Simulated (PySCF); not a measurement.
# C₈H₆O₆W (SMILES C[O+]=[C-](C)->[W](<-[C-]#[O+])(<-[C-]#[O+])(<-[C-]#[O+])(<-[C-]#[O+])<-[C-]#[O+]): what the fields show

| atom | x (Å) | y (Å) | z (Å) |
| --- | --- | --- | --- |
| W | 0.1785 | -0.1297 | -1.0539 |
| C | 0.1432 | -0.1778 | 1.1318 |
| C | 1.1422 | -0.9711 | 1.9186 |
| O | -0.6365 | 0.4248 | 1.9874 |
| C | -1.6869 | 1.2843 | 1.5767 |
| H | 2.0959 | -0.4159 | 1.9109 |
| H | 0.8293 | -1.1091 | 2.9644 |
| H | 1.3442 | -1.9403 | 1.4434 |
| H | -2.0620 | 1.7632 | 2.4887 |
| H | -2.4886 | 0.7000 | 1.1062 |
| H | -1.3175 | 2.0415 | 0.8730 |
| C | 0.3406 | -0.1976 | -3.1043 |
| O | 0.4404 | -0.2450 | -4.2454 |
| C | 2.2358 | -0.2139 | -0.9429 |
| O | 3.3796 | -0.2639 | -0.8978 |
| C | -1.8636 | -0.0345 | -1.2963 |
| O | -2.9938 | 0.0260 | -1.4867 |
| C | 0.2594 | 1.9292 | -1.1292 |
| O | 0.2988 | 3.0738 | -1.1897 |
| C | 0.1007 | -2.1919 | -1.0101 |
| O | 0.0738 | -3.3362 | -0.9745 |

Geometry: PBE0-D3(BJ)/def2-SVP; core potentials replace the inner electrons of W.

Method: CAM-B3LYP/def2-SVPD, SCF density, gas phase, scalar-relativistic core potentials on the heavy atoms in PySCF 2.14.0.

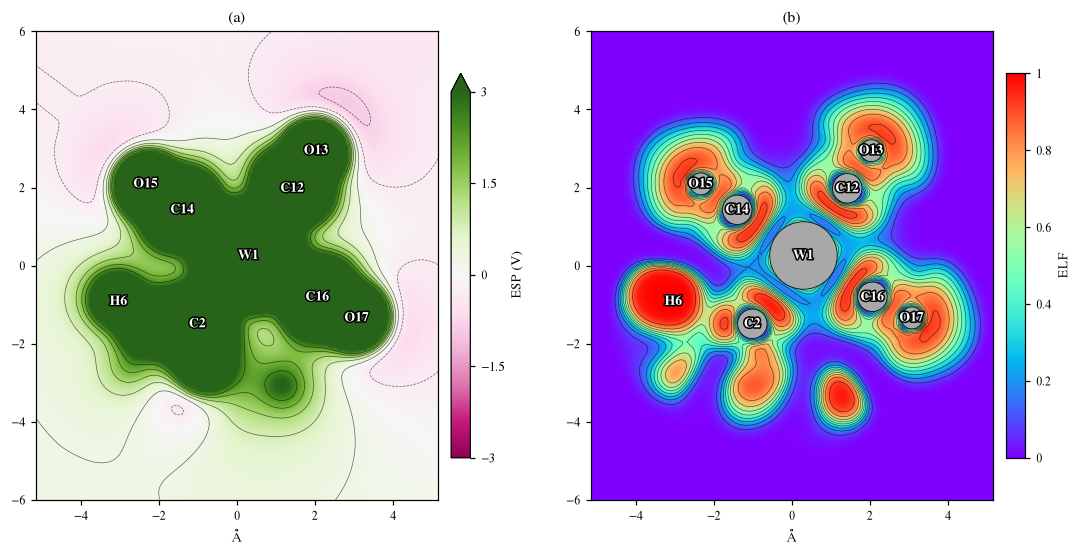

Figure 1. (a) electrostatic potential; (b) ELF on the plane of atoms C2, W1 and C16. Grey discs cover the atomic cores in the ELF map.

### What do the fields say about this system?

- The plane passes through W, C, H and O nuclei.
- C–O (1.15 Å): the ELF peaks at about 0.85 between the atoms; a short, multiple covalent bond.
- C–W (2.06 Å): the ELF peaks at about 0.95 in the valence shell of C, 0.6 Å from its nucleus, and is about 0.15 at the midpoint.
- C–W (2.19 Å): the ELF peaks at about 0.95 in the valence shell of C, 0.7 Å from its nucleus, and is about 0.25 at the midpoint.
- The ELF also peaks beside O4, O17, O15 and O13, away from the bonds: lone-pair regions.
- In this plane, outside the dense part of the molecule, the potential is most negative (−0.9 V) near O13.

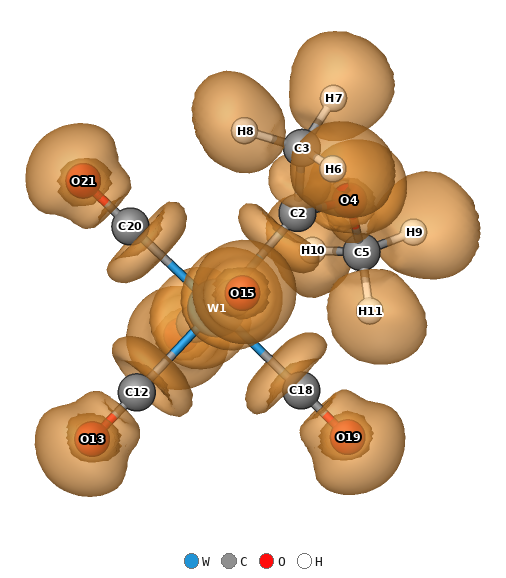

Figure 2. Isosurface of the ELF at 0.75 (orange), seen at an oblique angle. Core shells and regions of very low density are left out.

### Identify the bonds, lone pairs and shells in this picture.

At this value the surface marks out one region between bonded C–C atoms (shared pairs), six regions around hydrogen nuclei, six lobes of the valence shell of C pointing towards W (polar bonds) and six regions on O in which the atom's valence shell and bonds are merged. Profiles from the grid: C–C (1.50 Å): the ELF peaks at about 0.95 between the atoms, as expected for a covalent bond.

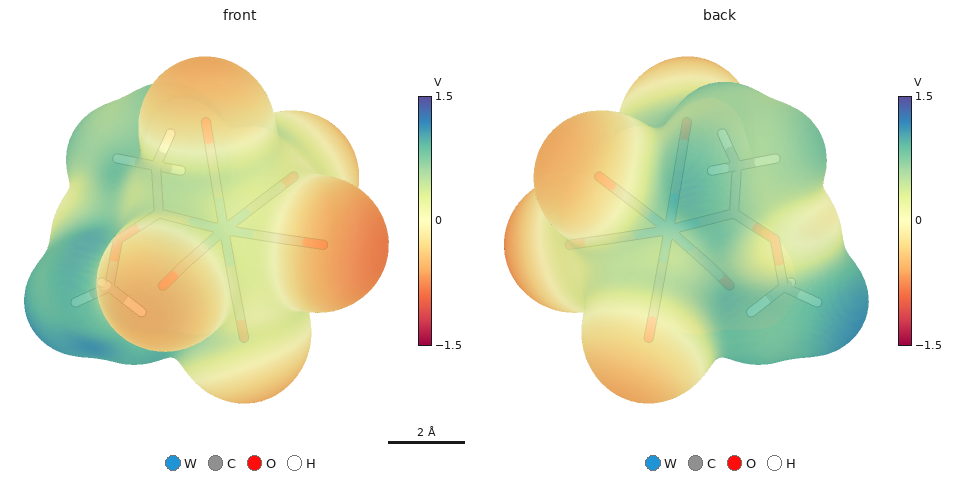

Figure 3. The molecular electrostatic potential painted on the density surface at 0.001 e/bohr³, seen from the front and from behind; the colour scale runs from red (negative) to blue (positive).

### Which sites attract a positive test charge, and which a negative one?

A positive charge is drawn to the negative regions and a negative charge to the positive ones. The most negative region (about −0.8 V, or −18 kcal/mol for a unit charge) lies over O13, the most positive (about +1.1 V, or +25 kcal/mol for a unit charge) over C5 and H9.

Cost: the TDDFT CAM-B3LYP/def2-SVPD run behind this (21 atoms in its input) took 2.7 min on 2 threads of AMD EPYC 9R45, with a peak memory of 3.6 GiB. The host was shared with other jobs.
